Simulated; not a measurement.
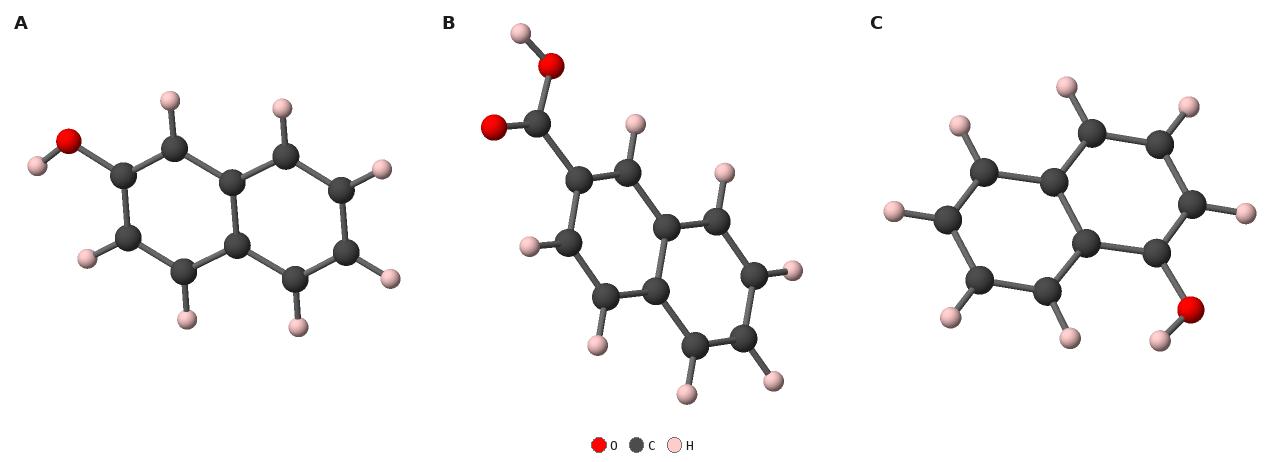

Figure made from data computed with an electronic-structure code.

```xyz
19
charge 0, multiplicity 1
O     3.4629    0.4946    0.8550
C     2.2214    0.3317    0.3332
C     2.0020    0.3893   -1.0589
C     0.7441    0.2227   -1.5641
C    -0.3568   -0.0090   -0.7138
C    -1.6664   -0.1845   -1.2090
C    -2.7129   -0.4076   -0.3580
C    -2.4898   -0.4645    1.0315
C    -1.2323   -0.2983    1.5418
C    -0.1294   -0.0661    0.6890
C     1.1756    0.1083    1.1887
H     4.0904    0.6419    0.1425
H     2.8412    0.5672   -1.7254
H     0.5800    0.2678   -2.6355
H    -1.8285   -0.1390   -2.2810
H    -3.7151   -0.5410   -0.7480
H    -3.3247   -0.6418    1.7001
H    -1.0637   -0.3426    2.6124
H     1.3605    0.0668    2.2558
```

### Which picture belongs to the input above?

A. The file holds C10H8O, `Oc1ccc2ccccc2c1`.

Time and hardware: 3 timed runs behind this (inputs of 19 to 21 atoms) needed 8 to 35 s of wall time each, on one NVIDIA H100 GPU, with 4 to 5 threads of AMD EPYC 7R13. The hosts and some GPUs were shared, so the times are rough. The program was a development build.
